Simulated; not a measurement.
# Where the states of amorphous GeSe₃ lie

Amorphous GeSe₃. The cell has 120 atoms. It was melted and quenched with a machine-learned potential, then relaxed with the functional used here. A PBE calculation by the program (a plane-wave cutoff of 420 eV and the Γ point alone). The curves show what each element contributes.

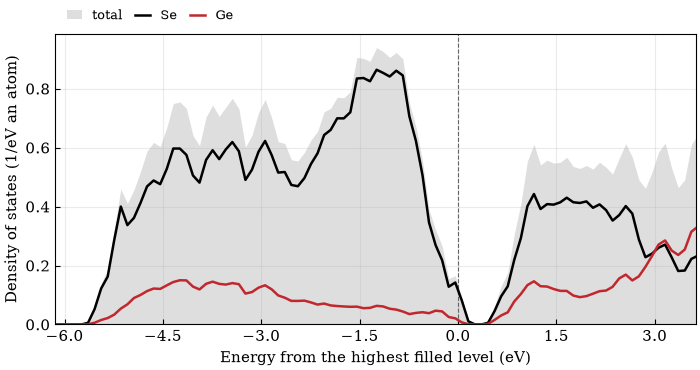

Filled and empty levels are 0.6 eV apart. Only the Γ point was run; other k-points may narrow this a little. The uppermost 1.5 eV of filled states are almost all Se p. In the first eV above the gap, Se p has the largest share (about 70 %). Above the gap the curves fall short of the total, since atomic orbitals describe the empty states only in part. PBE as a rule gives too small a gap. Another cell of the same composition would give somewhat different levels, above all at the edges of the gap, where single levels can stand apart from the rest.

Measured cost: 99 s on 16 threads of Arm Neoverse V2, shared host (SCF and DOS, PBE, GeSe3, 120 atoms, k-mesh 1×1×1, cutoff 420 eV).
